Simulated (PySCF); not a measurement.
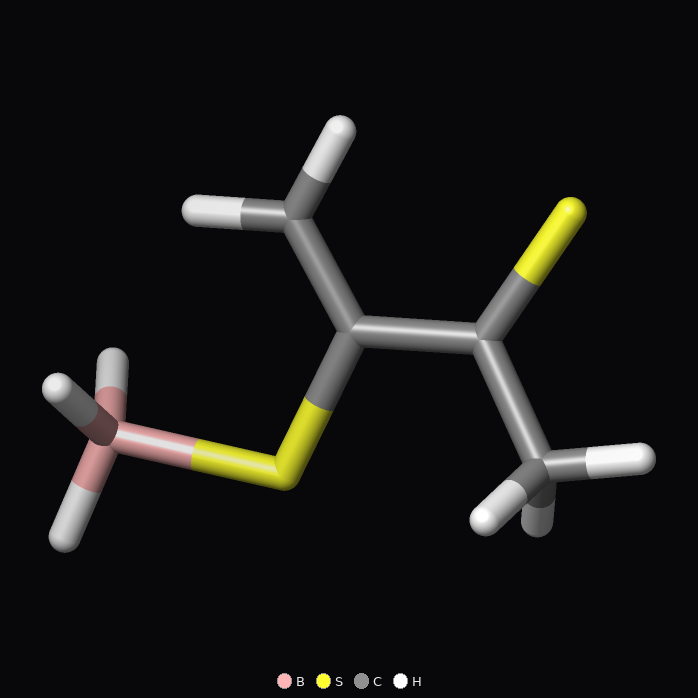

The species has charge −1 and is a spin singlet. The computed structure is the end point of a GFN2-xTB optimisation. No frequency run is at hand to confirm it as a minimum. Method: CAM-B3LYP/def2-SVPD, gas phase (PySCF 2.14.0).

> Give the HOMO energy (Kohn–Sham orbital) at this level.

−2.86 eV.

> Give the mean static polarisability at this level.

126.9 bohr³.

The geometry is semi-empirical. Around B such bond lengths and angles can be off by a tenth of an ångström or more and by several degrees, and values that hang on the shape move with them.

Timing: the TDDFT CAM-B3LYP/def2-SVPD run behind this (15 atoms in its input) took 54 s of wall time on one thread of Arm Neoverse V1, with a peak memory of 0.99 GiB. The host was shared with other jobs.
